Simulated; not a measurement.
# BNH₂+ (doublet): trial inputs and their diagnosis

2 inputs are run for BNH₂+ (doublet) as typed; the log has to tell whether the result can be used and what must change.

Method: the settings change from run to run; program: unnamed code, Gaussian basis.

24 further runs of the same task are left out: 3 for a known fault of the program, 11 that didn't finish, 10 set aside as unsound or not needed. Runs told in other sessions of the task aren't counted.

## 1. What is computed

The geometry is a PBE0/def2-TZVP stationary point (not a proven minimum) of the parent state, kept for this charge and spin.

4 atoms, charge 1, spin multiplicity 2.

Atoms are counted from 1 here; the program's logs count them from 0.

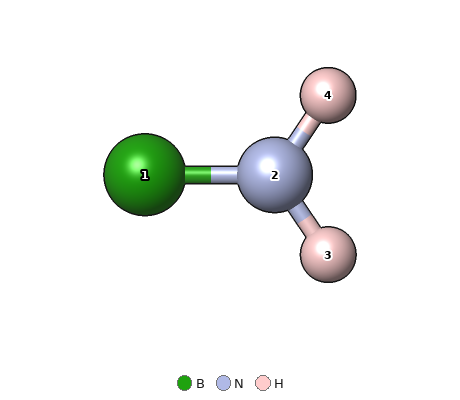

The geometry (boron green, nitrogen light blue, hydrogen pink); atoms are numbered from 1 in the order of the file.

## 2. Input 1

File in.yaml:

```yaml
crystal:
  periodic: [false, false, false]
  atoms:
    - {symbol: B, position_ang: [0.000000, 0.000000, 0.858848]}
    - {symbol: N, position_ang: [0.000000, 0.000000, -0.508608]}
    - {symbol: H, position_ang: [0.000000, -0.840950, -1.072031]}
    - {symbol: H, position_ang: [0.000000, 0.840950, -1.072031]}
basis:
  gaussian: {orbitals: STO-3G}
total_charge: 1
magnetization: {spin_polarized: false, initial_magnetization: 1}
correlation: {method: sc_nevpt2, electrons: outside_noble_gas, active_space: {window: {electrons: 1, orbitals: 3}}}
scf: {lower_state_search: light}
scf: {max_iter: 3}
```

Started as:

```
dft run in.yaml --threads 1 --pin off --events-out ev --progress --plain --max-ram 2393MiB
```

Output:

```text
Error: YAML parse error: error: line 14 column 1: duplicate mapping key: scf, set DuplicateKeyPolicy in Options if acceptable
  --> <input>:14:1
   |
12 | correlation: {method: sc_nevpt2, electrons: outside_noble_gas, ac…
13 | scf: {lower_state_search: light}
14 | scf: {max_iter: 3}
   | ^ duplicate mapping key: scf, set DuplicateKeyPolicy in Options if acceptable
```

Wall time 0.03 s (1 thread of Arm Neoverse V1, shared host).

What is wrong: The program refused the input before any cycle. The line that matters: «line 14 column 1: duplicate mapping key: scf, set DuplicateKeyPolicy in Options if acceptable» The same key is given twice at one level. Remedy: merge the two into one block.

## 3. Input 2

File in.yaml:

```yaml
crystal:
  periodic: [false, false, false]
  atoms:
    - {symbol: B, position_ang: [0.000000, 0.000000, 0.858848]}
    - {symbol: N, position_ang: [0.000000, 0.000000, -0.508608]}
    - {symbol: H, position_ang: [0.000000, -0.840950, -1.072031]}
    - {symbol: H, position_ang: [0.000000, 0.840950, -1.072031]}
basis:
  gaussian: {orbitals: STO-3G}
total_charge: 1
magnetization: {spin_polarized: false, initial_magnetization: 1}
correlation: {method: sc_nevpt2, electrons: valence}
```

Launched as before.

Output:

```text
Error: this correlation method needs an active space: name one as the reference
```

It took 0.03 s on 1 thread of Arm Neoverse V1, shared host.

**Diagnosis.** The run was refused. This method needs an active space and has none. Fix: add an active_space block.

## 4. Summary

```
input               level    ended                                           cause    time
    1  NEVPT2(1,3)/STO-3G  refused        the same key is given twice at one level  0.03 s
    2  'sc_nevpt2'/STO-3G  refused  this method needs an active space and has none  0.03 s
```

2 refused.
